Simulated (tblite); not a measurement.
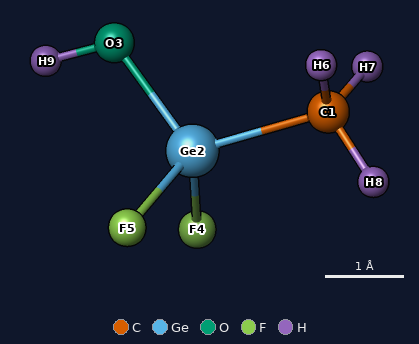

The structure as given in the input (ball-and-stick view, seen at a tilt; atoms are numbered from 1 in the order of the input). Sticks mark near contacts. Bond lengths as drawn: C–Ge 1.91 Å, C–H 1.09 Å, F–Ge 1.73 Å, Ge–O 1.75 Å and H–O 0.96 Å.

# Energy and gradient calculation, with input and output: CH$_{4}$F$_{2}$GeO

The run: energy and gradient calculation of CH$_{4}$F$_{2}$GeO, multiplicity 3. Method and program: GFN2-xTB, U-SCC (tblite 0.8.0).

The geometry is that of the parent species in another charge or spin state. The geometry comes from this level: PBE0-D4/def2-TZVP.

## What the program printed
```
------------------------------------------------------------
  cycle        total energy    energy error   density error
------------------------------------------------------------
      1     -19.26371849156  -1.9352893E+01   2.1528363E-01
      2     -19.27061927349  -6.9007819E-03   1.1730975E-01
      3     -19.33911988482  -6.8500611E-02   1.3030962E-01
      4     -19.44318617676  -1.0406629E-01   5.0785962E-02
      5     -19.45884063778  -1.5654461E-02   2.7312414E-02
      6     -19.45938307175  -5.4243397E-04   1.0549872E-02
      7     -19.45977801828  -3.9494653E-04   4.8843902E-03
      8     -19.45984538000  -6.7361717E-05   2.0104645E-03
      9     -19.45984649241  -1.1124163E-06   1.4212396E-03
     10     -19.45985789822  -1.1405809E-05   4.9769741E-04
     11     -19.45985838985  -4.9162948E-07   1.5322119E-04
     12     -19.45985843083  -4.0982719E-08   8.5418461E-05
     13     -19.45985846057  -2.9740253E-08   2.0137348E-05
     14     -19.45985846215  -1.5788828E-09   9.2587232E-06
     15     -19.45985846234  -1.8397728E-10   1.8142538E-06
------------------------------------------------------------

 total:                                   0.017 sec
Energy: -19.45985846 Eh
  MO   occupation   energy/eV
  13     1.0000     -13.6209
  14     1.0000     -13.5181
  15     1.0000     -13.3374
  16     1.0000     -13.1430
  17     1.0000      -4.8491
  18     0.0000      -1.3289
  19     0.0000      -0.8441
  20     0.0000      -0.0762
  21     0.0000       3.1435
|mu|: 3.3636 D, components -2.9894 -1.3116 0.8106
atom     charge      dE/dx        dE/dy        dE/dz   (Eh/bohr)
C 1     -0.1387    0.1832629    0.0537778    0.0060318
Ge2      0.4971   -0.0552074   -0.0101561   -0.0143575
O 3     -0.4606   -0.0389594    0.0325139   -0.0920496
F 4     -0.2575   -0.0576391    0.0400426    0.0901007
F 5     -0.2577   -0.0106697   -0.1126023    0.0162652
H 6      0.0954   -0.0039982   -0.0016965   -0.0010996
H 7      0.0954   -0.0044538   -0.0001557   -0.0003929
H 8      0.0936   -0.0026042   -0.0015954    0.0015964
H 9      0.3330   -0.0097311   -0.0001283   -0.0060945
gradient norm 0.277857 Eh/bohr
```

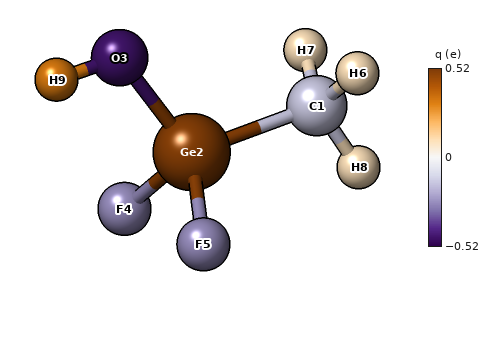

Mulliken charges, as the colour of each atom (ball-and-stick view, seen at a tilt; atoms are numbered from 1 in the order of the input). By element: C −0.14, Ge +0.50, O −0.46, F −0.26 and H +0.09 to +0.33 e.

This output came from the following input.

## Input file (run.py)
```python
"""GFN2-xTB energy and gradient"""
import json
import numpy as np
from tblite.interface import Calculator

symbols = ["C", "Ge", "O", "F", "F", "H", "H", "H", "H"]
numbers = np.array([6, 32, 8, 9, 9, 1, 1, 1, 1])
positions = np.array([
    [-1.292100, -0.309800, -0.204900],
    [0.541800, 0.224100, -0.136700],
    [1.320900, -0.255100, 1.352300],
    [1.456300, -0.410400, -1.456600],
    [0.734400, 1.929700, -0.324500],
    [-1.832900, 0.147500, 0.623100],
    [-1.356100, -1.394600, -0.126400],
    [-1.727300, 0.014500, -1.149400],
    [2.243600, 0.007700, 1.405900],
]) / 0.529177210903

xtb = Calculator("GFN2-xTB", numbers, positions, charge=0, uhf=2)
xtb.set("accuracy", 0.1)
xtb.add("spin-polarization", 1.0)
result = xtb.singlepoint()

print(f"Energy: {result.get('energy'):.8f} Eh")
eps = np.atleast_2d(result.get("orbital-energies")) * 27.211386
occ = np.atleast_2d(result.get("orbital-occupations"))
filled = occ.sum(axis=0) if eps.shape[0] == 1 else occ[0]
homo = np.nonzero(filled > 0.5)[0].max()
print("  MO   occupation   energy/eV")
for i in range(max(0, homo - 4), min(eps.shape[1], homo + 5)):
    print(f"{i + 1:4d} {filled[i]:10.4f} {eps[0, i]:12.4f}")
mu = result.get("dipole") * 2.541746
print(f"|mu|: {np.linalg.norm(mu):.4f} D, components " + " ".join(f"{c:.4f}" for c in mu))
q = result.get("charges")
g = result.get("gradient")
print("atom     charge      dE/dx        dE/dy        dE/dz   (Eh/bohr)")
for i, s in enumerate(symbols):
    print(f"{s:<2}{i + 1:<3} {q[i]:9.4f} {g[i, 0]:12.7f} {g[i, 1]:12.7f} {g[i, 2]:12.7f}")
print(f"gradient norm {np.linalg.norm(g):.6f} Eh/bohr")
out = {k: np.asarray(result.get(k)).tolist() for k in ("energy", "gradient", "charges", "dipole", "orbital-energies", "orbital-occupations")}
out.update(symbols=symbols, positions=(positions * 0.529177210903).tolist())
json.dump(out, open("results.json", "w"))
```

Launched with:
```bash
python run.py
```

## Summary

- outcome: converged
- total energy: −19.459858 hartree
- basis functions: 29
- largest force: 9.826 eV/Å
- dipole moment: 3.36 D
- hardware: 1 thread of Intel Xeon @ 2.50GHz (Skylake/Cascade Lake), 189 GiB of memory available, shared host
- peak memory: 0.067 GiB

The tblite run behind this (9 atoms in its input) took 0.35 s of wall time on one thread of Intel Xeon at 2.5 GHz (Skylake/Cascade Lake). The machine was shared with other jobs.
